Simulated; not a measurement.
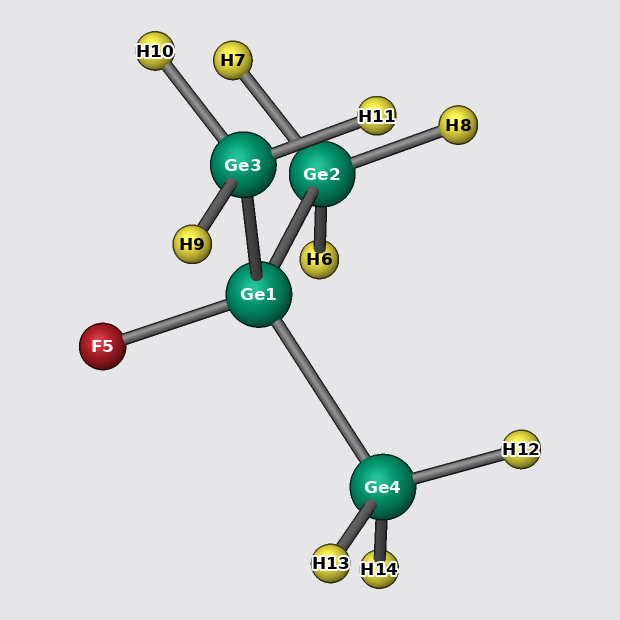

The questions are on Mulliken charges. The geometry was computed by an optimisation with PBE0-D4/def2-TZVP. No frequency run is at hand to confirm it as a minimum. Method: RKS PBE0-D4/def2-TZVP.

Question: Which atom carries the highest charge (most positive or least negative)?

Answer: Ge1 (0.34 e).

Question: And the lowest?

Answer: F5 (−0.40 e).

List the Mulliken charges.

| atom | value (e) |
| --- | --- |
| Ge1 | 0.34 |
| Ge2 | −0.06 |
| Ge3 | −0.06 |
| Ge4 | −0.06 |
| F5 | −0.40 |
| H6 | 0.03 |
| H7 | 0.03 |
| H8 | 0.02 |
| H9 | 0.03 |
| H10 | 0.03 |
| H11 | 0.02 |
| H12 | 0.02 |
| H13 | 0.03 |
| H14 | 0.03 |

Mulliken values depend strongly on the basis set and can even reverse the polarity of a bond.

Timing: the PBE0-D4/def2-TZVP relaxation behind this (14 atoms in its input) needed 52 s (wall time) on one NVIDIA H100 GPU, with 4 threads of AMD EPYC 7R13. The host and GPU were shared with other jobs. The program was a development build.
